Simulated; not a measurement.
**CeO2/CaF2: band offsets and transmission through a thin layer**

Is the second crystal in CeO2/CaF2 a barrier for electrons, for holes, or both? The lead is CeO2 fluorite(111) and the layer set into it CaF2 fluorite(111), on a common net of side 3.861 Å (+0.0 % and -0.9 % against typed lattice constants near PBE's). Layer spacings come from each crystal relaxed along the normal on that net, and the joins take bond lengths estimated from both crystals. The first steps treat the bulk crystals alone.

Method: PBE DFT, plane waves, PAW files, in the first sound run; inputs show where later runs differ.

**1. The structure**

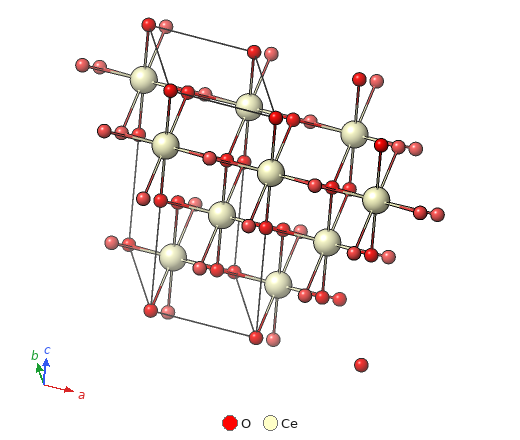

Start, viewed from a free direction; oxygen red, cerium light yellow. 2×1×1 cells are drawn. Bonds to atoms that aren't drawn are left out. Some periodic images of atoms are drawn too.

**2. Relaxing along the normal, strain 0.0001, crystal CeO2 fluorite(111)**

The crystal is held to the common net and relaxed along the normal.

input.yaml reads:

```yaml
crystal:
  lattice:
    - [3.861, 0.0, 0.0]
    - [-1.9305, 3.343724084, 0.0]
    - [0.0, 0.0, 9.456659668]
  atoms:
    - { symbol: O, position: [0.0, 0.0, 0.0] }
    - { symbol: Ce, position: [0.3333333333, 0.6666666667, 0.0833333333] }
    - { symbol: O, position: [0.6666666667, 0.3333333333, 0.1666666667] }
    - { symbol: O, position: [0.3333333333, 0.6666666667, 0.3333333333] }
    - { symbol: Ce, position: [0.6666666667, 0.3333333333, 0.4166666667] }
    - { symbol: O, position: [0.0, 0.0, 0.5] }
    - { symbol: O, position: [0.6666666667, 0.3333333333, 0.6666666667] }
    - { symbol: Ce, position: [0.0, 0.0, 0.75] }
    - { symbol: O, position: [0.3333333333, 0.6666666667, 0.8333333333] }
kpoints:
  mp_grid: { grid: [8, 8, 4] }
scf:
  occupations: { method: fixed }
  max_iter: 120
hamiltonian:
  xc: pbe
output: {}
relax:
  f_tol: 0.01
  max_steps: 40
  cell: { fix: [a, b, angles] }
```

Run with:

```console
$ dft run input.yaml --threads 4 --pin off --max-ram 10240MiB --backend cpu --events-out ev --progress --plain --runs-dir out
```

Numbers of over 12 decimals in the logs are rounded to 6 here.

Output:

```text
Engine: dft, aarch64-unknown-linux-gnu
Pseudopotentials: kind: paw
Pseudopotential: O, paw, valence charge 6, recommended cutoff 420 eV (normal), O.paw
Pseudopotential: Ce, paw, valence charge 12, recommended cutoff 420 eV (normal), Ce.paw
Functional definition: PBE
  parameter kappa = 0.804
  parameter beta = 0.066725
  exchange = pbe_x(kappa = kappa, mu = beta*pi^2/3)
  correlation = pbe_c(beta = beta)
Crystal: 9 atoms, lattice volume = 122.087 Å³
Basis set: ecut = 420 eV, 2431 PW (Γ), exchange–correlation on 54×54×128 points (8 copies of the dense FFT grid, shifted against one another)
Bands: 45, of which v1, the nominal top of the filled ones, is band 36 counted from 1 (35 counted from 0)
Symmetry: 36 space group operations
Space group: R-3m (ITA 166), of the structure as read, at distance tolerance 5.0e-5 Å
k-points: 35 of 256
Non-local potential: O, projectors of the file, l = 0: 2, l = 1: 2, l = 2: 1
Non-local potential: Ce, projectors of the file, l = 0: 3, l = 1: 2, l = 2: 2, l = 3: 3
PAW form: soft (Blöchl's): semilocal exchange-correlation on the pseudo side does not see the compensation charge
PAW one-centre angular grid: O, 110 points (default); XC on 64 Gauss nodes
PAW one-centre angular grid: Ce, 590 points (default); XC on 64 Gauss nodes
Initial density: superposition of atomic densities (neutral atoms: chi_scale 0, normalization atom), corrected by the library's trained network
Initial wavefunctions: pseudopotential atomic-orbital guess
Functional: x = pbe(κ = 0.804, μ = 0.219515), c = pbe(β = 0.066725)
SCF iter   1: F=—  HF=-23147.468660 eV  |F-HF|=—  |Δ(HF+E_count)|=         —  Δρ=4.43e-3  dr2=1.55e-2  ethr=1.77e-3  ⟨swp⟩=3.6  Hψ=6064  notcnv=0  defer=94
preconditioner: auto → Resta (q_TF=auto, 2.498 Å⁻¹)  ε∞=8.5  [insulator: Δε(μ)=1.941 eV  Ē_g=9.954 eV  n_scr=36 (ndim 8)  ℏωp=27.3 eV  f_vac=0.034  ε∞_Penn≈8.5]
SCF iter   2: F=—  HF=-23147.475644 eV  |F-HF|=—  |Δ(HF+E_count)|=   6.98e-3  Δρ=4.85e-3  dr2=2.90e-2  ethr=2.15e-5  ⟨swp⟩=3.3  Hψ=3408  notcnv=0  defer=223
SCF iter   3: F=—  HF=-23147.476321 eV  |F-HF|=—  |Δ(HF+E_count)|=   6.77e-4  Δρ=2.98e-3  dr2=1.05e-2  ethr=2.15e-5  ⟨swp⟩=3.7  Hψ=2803  notcnv=0  defer=226
SCF iter   4: F=—  HF=-23147.477485 eV  |F-HF|=—  |Δ(HF+E_count)|=   1.16e-3  Δρ=1.28e-3  dr2=2.05e-3  ethr=1.46e-5  ⟨swp⟩=2.2  Hψ=1993  notcnv=0  defer=232
SCF iter   5: F=—  HF=-23147.478145 eV  |F-HF|=—  |Δ(HF+E_count)|=   6.60e-4  Δρ=2.80e-4  dr2=9.85e-5  ethr=2.85e-6  ⟨swp⟩=2.0  Hψ=2244  notcnv=0  defer=234
SCF iter   6: F=—  HF=-23147.478292 eV  |F-HF|=—  |Δ(HF+E_count)|=   1.46e-4  Δρ=6.35e-5  dr2=4.58e-6  ethr=1.37e-7  ⟨swp⟩=2.0  Hψ=2786  notcnv=0  defer=235
SCF iter   7: F=—  HF=-23147.478296 eV  |F-HF|=—  |Δ(HF+E_count)|=   4.49e-6  Δρ=2.09e-5  dr2=3.43e-7  ethr=6.36e-9  ⟨swp⟩=2.1  Hψ=2713  notcnv=0  defer=235
SCF iter   8: F=-23147.478297 eV  HF=-23147.478297 eV  |F-HF|=2.39e-8  |Δ(HF+E_count)|=   5.92e-7  Δρ=2.72e-6  dr2=8.12e-9  ethr=1.39e-10  ⟨swp⟩=5.5  Hψ=6511  notcnv=0
SCF 1 converged in 8 iterations: F = -23147.478297 eV  dr2 = 8.12e-9
  greatest PAW one-centre occupation: 0.988 electrons in one spin orbital (limit 2), on the Ce atom at site 7 (counted from 0), in its partial waves of l = 0
relax step   1: F+E_penalty+E_count = -23147.47829673 eV  Δ(F+E_penalty+E_count) = +0.000e0 eV  max|allowed force component| = 1.192e-4 eV/Å  Δτ_max = 0.0000 Å  P = +0.397 GPa  Ω = 122.087 Å³  fix = [a, b, alpha, beta, gamma]  reactions: a +0.395, b +0.395 GPa  (8 SCF iters, dr2 threshold 1.00e-7 eV, accepted)
Crystal: 9 atoms, lattice volume = 122.373 Å³
Initial density: handed on by an earlier stage of this run
Initial wavefunctions: those handed on with the density
iter 1 solved again at ethr=9.04e-7 eV; its pass at ethr=3.10e-3 eV (dr2=6.51e-4 eV) is discarded
SCF iter   1: F=—  HF=-23147.477363 eV  |F-HF|=—  |Δ(HF+E_count)|=         —  Δρ=7.05e-4  dr2=5.21e-4  ethr=9.04e-7  ⟨swp⟩=3.0  Hψ=5913  notcnv=0  defer=49
automatic band count: iteration 1 solves 41 bands in place of 45: the levels show a gap, and the empty bands left out lie too high to hold charge; the band table lists the bands solved (type scf.n_extra_bands for more)
preconditioner: auto → Resta (q_TF=auto, 2.497 Å⁻¹)  ε∞=8.6  [insulator: Δε(μ)=1.890 eV  Ē_g=9.865 eV  n_scr=36 (ndim 8)  ℏωp=27.3 eV  f_vac=0.043  ε∞_Penn≈8.6]
SCF iter   2: F=—  HF=-23147.477400 eV  |F-HF|=—  |Δ(HF+E_count)|=   3.67e-5  Δρ=8.07e-4  dr2=9.24e-4  ethr=7.23e-7  ⟨swp⟩=3.7  Hψ=3131  notcnv=0  defer=94
SCF iter   3: F=—  HF=-23147.477301 eV  |F-HF|=—  |Δ(HF+E_count)|=   9.90e-5  Δρ=1.86e-4  dr2=4.32e-5  ethr=7.23e-7  ⟨swp⟩=2.5  Hψ=2101  notcnv=0  defer=96
SCF iter   4: F=—  HF=-23147.477336 eV  |F-HF|=—  |Δ(HF+E_count)|=   3.56e-5  Δρ=2.84e-5  dr2=1.16e-6  ethr=6.00e-8  ⟨swp⟩=3.0  Hψ=3022  notcnv=0  defer=53
SCF iter   5: F=-23147.477337 eV  HF=-23147.477337 eV  |F-HF|=1.50e-7  |Δ(HF+E_count)|=   8.97e-7  Δρ=1.11e-5  dr2=1.49e-7  ethr=5.64e-10  ⟨swp⟩=6.0  Hψ=6800  notcnv=0
SCF 2 converged in 5 iterations: F = -23147.477337 eV  dr2 = 1.49e-7
relax step   2: F+E_penalty+E_count = -23147.47733749 eV  Δ(F+E_penalty+E_count) = +9.592e-4 eV  max|allowed force component| = 2.150e-2 eV/Å  Δτ_max = 0.0023 Å  P = -0.027 GPa  Ω = 122.373 Å³  energy of the carried Pulay correction = -1.017e-3 eV  fix = [a, b, alpha, beta, gamma]  reactions: a +0.044, b +0.044 GPa  (5 SCF iters, dr2 threshold 4.06e-7 eV, accepted)
Crystal: 9 atoms, lattice volume = 122.263 Å³
iter 1 solved again at ethr=1.22e-7 eV; its pass at ethr=3.10e-3 eV (dr2=8.79e-5 eV) is discarded
SCF iter   1: F=—  HF=-23147.477872 eV  |F-HF|=—  |Δ(HF+E_count)|=         —  Δρ=2.82e-4  dr2=7.45e-5  ethr=1.22e-7  ⟨swp⟩=3.0  Hψ=5886  notcnv=0  defer=86
automatic band count: iteration 1 solves 41 bands in place of 45: the levels show a gap, and the empty bands left out lie too high to hold charge; the band table lists the bands solved (type scf.n_extra_bands for more)
preconditioner: auto → Resta (q_TF=auto, 2.498 Å⁻¹)  ε∞=8.6  [insulator: Δε(μ)=1.902 eV  Ē_g=9.878 eV  n_scr=36 (ndim 8)  ℏωp=27.3 eV  f_vac=0.042  ε∞_Penn≈8.6]
SCF iter   2: F=—  HF=-23147.477917 eV  |F-HF|=—  |Δ(HF+E_count)|=   4.46e-5  Δρ=3.06e-4  dr2=1.30e-4  ethr=1.03e-7  ⟨swp⟩=3.6  Hψ=3073  notcnv=0  defer=97
SCF iter   3: F=—  HF=-23147.477902 eV  |F-HF|=—  |Δ(HF+E_count)|=   1.44e-5  Δρ=6.64e-5  dr2=2.51e-6  ethr=1.03e-7  ⟨swp⟩=2.9  Hψ=2212  notcnv=0  defer=94
SCF iter   4: F=—  HF=-23147.477903 eV  |F-HF|=—  |Δ(HF+E_count)|=   3.85e-7  Δρ=1.07e-5  dr2=1.65e-7  ethr=3.49e-9  ⟨swp⟩=2.5  Hψ=2682  notcnv=0  defer=3
SCF iter   5: F=-23147.477903 eV  HF=-23147.477903 eV  |F-HF|=4.07e-8  |Δ(HF+E_count)|=   1.04e-7  Δρ=6.62e-6  dr2=6.05e-8  ethr=9.96e-11  ⟨swp⟩=6.1  Hψ=6872  notcnv=0
SCF 3 converged in 5 iterations: F = -23147.477903 eV  dr2 = 6.05e-8
relax step   3: F+E_penalty+E_count = -23147.47790276 eV  Δ(F+E_penalty+E_count) = -5.653e-4 eV  max|allowed force component| = 5.576e-3 eV/Å  Δτ_max = 0.0016 Å  P = +0.135 GPa  Ω = 122.263 Å³  energy of the carried Pulay correction = -6.279e-4 eV  fix = [a, b, alpha, beta, gamma]  reactions: a +0.181, b +0.181 GPa  (5 SCF iters, dr2 threshold 7.17e-8 eV, accepted)
[...]
relax step   4: F+E_penalty+E_count = -23147.47847242 eV  Δ(F+E_penalty+E_count) = -5.697e-4 eV  max|allowed force component| = 5.532e-3 eV/Å  Δτ_max = 0.0000 Å  P = +0.144 GPa  Ω = 122.263 Å³  fix = [a, b, alpha, beta, gamma]  reactions: a +0.187, b +0.187 GPa  stress off target by 6.03e-2 GPa on what of the cell is left free  SCF on the basis re-selected at this cell (its energy is not comparable with the rows above)  (6 SCF iters)
[...]
relax step   5: F+E_penalty+E_count = -23147.47839359 eV  Δ(F+E_penalty+E_count) = +7.884e-5 eV  max|allowed force component| = 1.593e-4 eV/Å  Δτ_max = 0.0005 Å  P = +0.107 GPa  Ω = 122.289 Å³  energy of the carried Pulay correction = -9.257e-5 eV  fix = [a, b, alpha, beta, gamma]  reactions: a +0.159, b +0.159 GPa  (5 SCF iters, dr2 threshold 9.08e-9 eV, accepted)
iter 1 solved again at ethr=6.96e-8 eV; its pass at ethr=3.10e-3 eV (dr2=5.01e-5 eV) is discarded
SCF iter   1: F=—  HF=-23147.478436 eV  |F-HF|=—  |Δ(HF+E_count)|=         —  Δρ=2.32e-6  dr2=2.96e-9  ethr=6.96e-8  ⟨swp⟩=3.9  Hψ=10739  notcnv=0  defer=220
eigensolver tolerance schedule: the retry pair's looser diagonalisation over-reported the residual by 16943.27 of it (diagonalisation noise at 0.61 of the residual, at the tolerance the schedule requests for it); recorded, not acted on — ethr = c·dr2/N_el stays at c = 1.0e-1
preconditioner: auto → Resta (q_TF=auto, 2.498 Å⁻¹)  ε∞=8.6  [insulator: Δε(μ)=1.900 eV  Ē_g=9.928 eV  n_scr=36 (ndim 8)  ℏωp=27.3 eV  f_vac=0.043  ε∞_Penn≈8.6]
SCF iter   2: F=—  HF=-23147.478478 eV  |F-HF|=—  |Δ(HF+E_count)|=   4.19e-5  Δρ=1.29e-6  dr2=1.84e-9  ethr=4.11e-12  ⟨swp⟩=4.0  Hψ=5138  notcnv=0  defer=52
SCF iter   3: F=—  HF=-23147.478478 eV  |F-HF|=—  |Δ(HF+E_count)|=   1.24e-9  Δρ=7.21e-7  dr2=7.34e-10  ethr=2.56e-12  ⟨swp⟩=2.6  Hψ=2221  notcnv=0  defer=52
SCF iter   4: F=—  HF=-23147.478478 eV  |F-HF|=—  |Δ(HF+E_count)|=  8.73e-10  Δρ=5.86e-7  dr2=3.60e-10  ethr=1.02e-12  ⟨swp⟩=2.0  Hψ=2201  notcnv=0  defer=52
SCF iter   5: F=—  HF=-23147.478478 eV  |F-HF|=—  |Δ(HF+E_count)|=  1.53e-10  Δρ=2.75e-7  dr2=1.04e-10  ethr=1.00e-12  ⟨swp⟩=2.0  Hψ=2124  notcnv=0  defer=52
SCF iter   6: F=-23147.478478 eV  HF=-23147.478478 eV  |F-HF|=0.00e0  |Δ(HF+E_count)|=  2.91e-11  Δρ=9.00e-8  dr2=1.06e-11  ethr=1.00e-12  ⟨swp⟩=4.4  Hψ=5459  notcnv=0
SCF 6 converged in 6 iterations: F = -23147.478478 eV  dr2 = 1.06e-11
relax step   6: F+E_penalty+E_count = -23147.47847807 eV  Δ(F+E_penalty+E_count) = -8.448e-5 eV  max|allowed force component| = 1.626e-4 eV/Å  Δτ_max = 0.0000 Å  P = +0.108 GPa  Ω = 122.289 Å³  fix = [a, b, alpha, beta, gamma]  reactions: a +0.159, b +0.159 GPa  stress off target by 5.20e-3 GPa on what of the cell is left free  SCF on the basis re-selected at this cell (its energy is not comparable with the rows above)  (6 SCF iters)
basis re-selected at this cell: Δ(F+E_penalty+E_count) = -8.448e-5 eV, ΔP = +0.001 GPa vs the last step (what re-selecting the basis moved, of the pressure what is left beyond the Pulay correction that the steps carried, after the strain that the cell walked since its last selection, with what the two solves' SCF thresholds leave and, on support functions, any second-order correction that the steps lacked; it is no m [...]
SCF converged after 6 iterations
Free energy (F): -23147.478478 eV
Harris-Foulkes:  -23147.478478 eV  (|F-HF|=0.00e0)
Internal energy: -23147.478478 eV  (E = F + TS)
E sigma→0 (E₀):  -23147.478478 eV
Fermi energy:    10.738070 eV
--- Per-component energies (eV) ---
  E_band       = 62.139360
  E_kinetic    = 2212.835714
  E_local      = -2822.466447  (includes V_loc(G=0)·N_el)
  E_nonlocal   = 96.100589
  E_hartree    = 1000.566840
  E_xc         = -1137.824109
  E_vxc        = -1340.415168  (∫ρ·V_xc dr)
  E_paw        = -17357.924635  (= ΣΔE_a)
  E_vpaw       = -85.063414  (= ΣTr[D̂ρ^β])
  E_aug_tail   = 0.014418  (compensation charges beyond the density's cutoff)
  E_ewald      = -5138.780848
  E_smearing   = -0.000000  (= −TS)
  E_closure    = -0.000000  (closes the sum)
  Σ components = -23147.478478   (vs F -23147.478478, Δ=0.00e0)
--- Forces (eV/Å), atoms counted from 1 ---
  atom   1  O     -0.00000000     0.00000000     0.00016263
  atom   2  Ce     0.00000000     0.00000000     0.00000000
  atom   3  O      0.00000000    -0.00000000    -0.00016263
  atom   4  O     -0.00000000     0.00000000     0.00016263
  atom   5  Ce     0.00000000     0.00000000    -0.00000000
  atom   6  O      0.00000000    -0.00000000    -0.00016263
  atom   7  O     -0.00000000     0.00000000     0.00016263
  atom   8  Ce    -0.00000000     0.00000000     0.00000000
  atom   9  O      0.00000000    -0.00000000    -0.00016263
  max |Σ_I F_I| component: 3.08e-17 eV/Å
--- Stress (GPa, compression-positive) ---
        0.158924       0.000000       0.000000
        0.000000       0.158924       0.000000
       -0.000000       0.000000       0.005198
  P = ⅓ Tr σ = 0.1077 GPa (1.077 kbar)
--- Relaxed structure (4 steps of the walk, 4 accepted, 2 SCFs on fresh bases) ---
  F+E_penalty+E_count = -23147.47847807 eV   max|allowed force component| = 1.626e-4 eV/Å   (the final SCF, on the basis selected at the relaxed cell)
  cell:  # Å, volume = 122.2891 Å³
    - [3.861000, 0, 0]
    - [-1.930500, 3.343724, 0]
    - [0, 0, 9.472343]
  atoms:
    - { symbol: O, position: [0, 0, -1.8924631252924465e-5] }
    - { symbol: Ce, position: [0.333333, 0.666667, 0.083333] }
    - { symbol: O, position: [0.666667, 0.333333, 0.166686] }
    - { symbol: O, position: [0.333333, 0.666667, 0.333314] }
    - { symbol: Ce, position: [0.666667, 0.333333, 0.416667] }
    - { symbol: O, position: [0, 0, 0.500019] }
    - { symbol: O, position: [0.666667, 0.333333, 0.666648] }
    - { symbol: Ce, position: [0, 0, 0.750000] }
    - { symbol: O, position: [0.333333, 0.666667, 0.833352] }
```

Elapsed: 18 s, on 4 threads of Arm Neoverse V2, shared host; peak memory 0.56 GiB.

Relaxation path:

```
step  energy less that of the first step (eV)  largest force component (eV/Å)  pressure (GPa)  volume (Å³)
   1                                   0.0000                          0.0001            0.40       122.09
   2                                   0.0010                          0.0215           -0.03       122.37
   3                                   0.0004                          0.0056            0.13       122.26
  4*                                  -0.0002                          0.0055            0.14       122.26
   5                                  -0.0001                          0.0002            0.11       122.29
  6*                                  -0.0002                          0.0002            0.11       122.29
```

Relaxation steps marked * repeat the geometry before them on a plane-wave basis chosen anew for their cell, so energy and pressure can jump there.

Forces are held to the 36 operations that the run works with; a distortion that breaks them can't arise in this run.

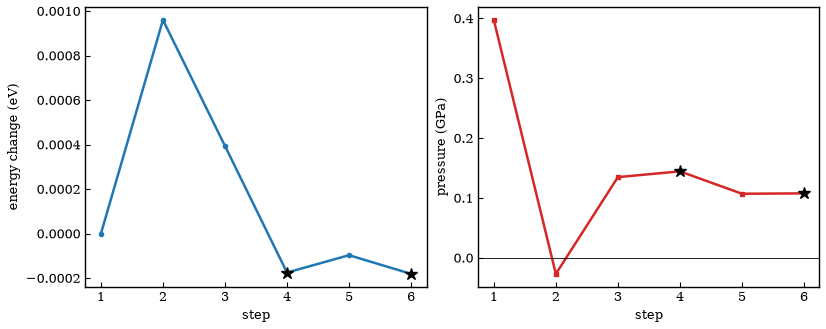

Energy and pressure along the relaxation. Stars mark steps on a basis chosen anew.

```
     cell as run  before  after  change
           a (Å)   3.861  3.861  -0.0 %
           b (Å)   3.861  3.861  -0.0 %
           c (Å)   9.457  9.472  +0.2 %
volume (Å³/atom)   13.57  13.59  +0.2 %
```

Numbers from this step:

```yaml
free_energy: -23147.4785 eV
fermi_energy: 10.74 eV
pressure: 0.1077 GPa
```

**3. Band edges, strain 0.0001, crystal CeO2 fluorite(111)**

The band edges of this cell are searched, off the mesh as well.

input.yaml reads:

```yaml
crystal:
  lattice:
    - [3.861, 0.0, 0.0]
    - [-1.9305, 3.343724084, 0.0]
    - [0.0, 0.0, 9.4723434526]
  atoms:
    - { symbol: O, position: [0.0, 0.0, -1.89246e-05] }
    - { symbol: Ce, position: [0.3333333333, 0.6666666667, 0.0833333333] }
    - { symbol: O, position: [0.6666666667, 0.3333333333, 0.1666855913] }
    - { symbol: O, position: [0.3333333333, 0.6666666667, 0.3333144087] }
    - { symbol: Ce, position: [0.6666666667, 0.3333333333, 0.4166666667] }
    - { symbol: O, position: [0.0, 0.0, 0.5000189246] }
    - { symbol: O, position: [0.6666666667, 0.3333333333, 0.666647742] }
    - { symbol: Ce, position: [0.0, 0.0, 0.75] }
    - { symbol: O, position: [0.3333333333, 0.6666666667, 0.833352258] }
kpoints:
  mp_grid: { grid: [8, 8, 4] }
  band_path: { path: [VBM, CBM], npoints: 24 }
scf:
  occupations: { method: fixed }
  max_iter: 120
hamiltonian:
  xc: pbe
output:
  eigenvalues: true
checkpoint:
  write: CeO2.run
  compress: false
  write_wavefunctions: false
```

Output:

```text
[...]
Crystal: 9 atoms, lattice volume = 122.289 Å³
Basis set: ecut = 420 eV, 2431 PW (Γ)
Bands: 45, of which v1, the nominal top of the filled ones, is band 36 counted from 1 (35 counted from 0)
Symmetry: 36 space group operations
[...]
k-points: 35 of 256
[...]
SCF iter   1: F=—  HF=-23147.468956 eV  |F-HF|=—  |Δ(HF+E_count)|=         —  Δρ=4.44e-3  dr2=1.57e-2  ethr=1.77e-3  ⟨swp⟩=3.5  Hψ=6052  notcnv=0  defer=90
[...]
SCF iter   8: F=-23147.478609 eV  HF=-23147.478609 eV  |F-HF|=2.31e-8  |Δ(HF+E_count)|=   5.90e-7  Δρ=2.78e-6  dr2=8.93e-9  ethr=1.39e-10  ⟨swp⟩=8.9  Hψ=6315  notcnv=0
SCF 1 converged in 8 iterations: F = -23147.478609 eV  dr2 = 8.93e-9
[...]
NSCF: frozen V_eff on 34 k-points
[...]
SCF converged after 8 iterations
Free energy (F): -23147.478609 eV
[...]
Internal energy: -23147.478609 eV  (E = F + TS)
E sigma→0 (E₀):  -23147.478609 eV
Fermi energy:    10.738076 eV
[...]
--- Band table (eV; the first three rows and the last of 35) ---
  k-point 0: bands = [... 32 lower, 9.9610, 10.1688, 10.1688, 10.1695, 12.8441, 12.8441, 12.8441, 12.8441, ... 5 higher]
  k-point 1: bands = [... 32 lower, 10.0036, 10.1026, 10.1421, 10.1421, 12.7078, 12.8183, 12.8183, 12.8822, ... 5 higher]
  k-point 2: bands = [... 32 lower, 10.0761, 10.0761, 10.0761, 10.0761, 12.6376, 12.8098, 12.8098, 12.9175, ... 5 higher]
  k-point 34: bands = [... 32 lower, 9.9351, 10.4354, 10.4354, 10.5280, 12.6814, 12.7097, 12.7097, 12.8068, ... 5 higher]
```

The job ended after 16 s (4 threads; peak memory 0.53 GiB).

This step gave:

| Quantity | Value |
| --- | --- |
| free energy | -23147.4786 eV |
| gap on the k-mesh | 1.900 eV |
| gap on path | 1.891 eV, by band count; negative where bands overlap |
| edge places on path | 0, 0.9339 1/A along the path |

Electronic bands along the path, in eV, zero at the Fermi level (highest filled level under fixed occupations); v1 is the highest filled band, c1 the lowest empty one:

```
point     v4     v3     v2     v1    c1    c2    c3    c4
  VBM  -0.79  -0.28  -0.27   0.01  1.97  1.97  1.99  2.05
  CBM  -0.66  -0.66  -0.66  -0.66  1.90  2.07  2.07  2.18
```

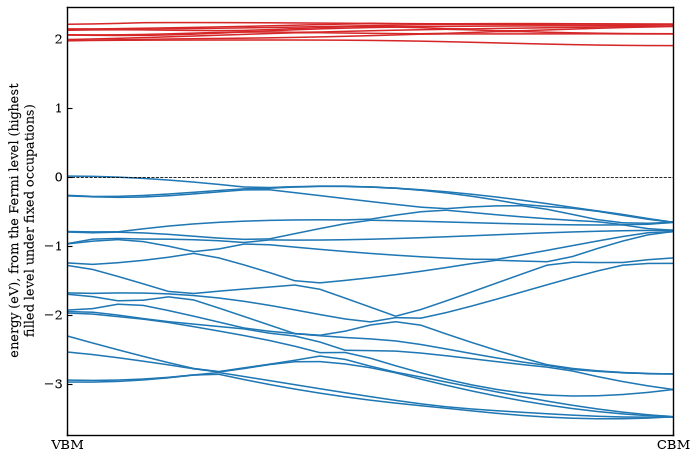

Electronic bands along the path; lines of filled and empty bands in two colours.

The searched edges give 1.89 eV, against 1.90 eV on the mesh.

(Continued in part 2 of 6.)

[Logs are printed without paths, hosts, clocks, repeated set-up lines and the standing remarks that a program may print on its own settings, such as how far it seeks lower states.]

[Hosts, paths, dates, database ids (printed as entryN), source tags and the programs' standing remarks are cut or masked in the printed files.]
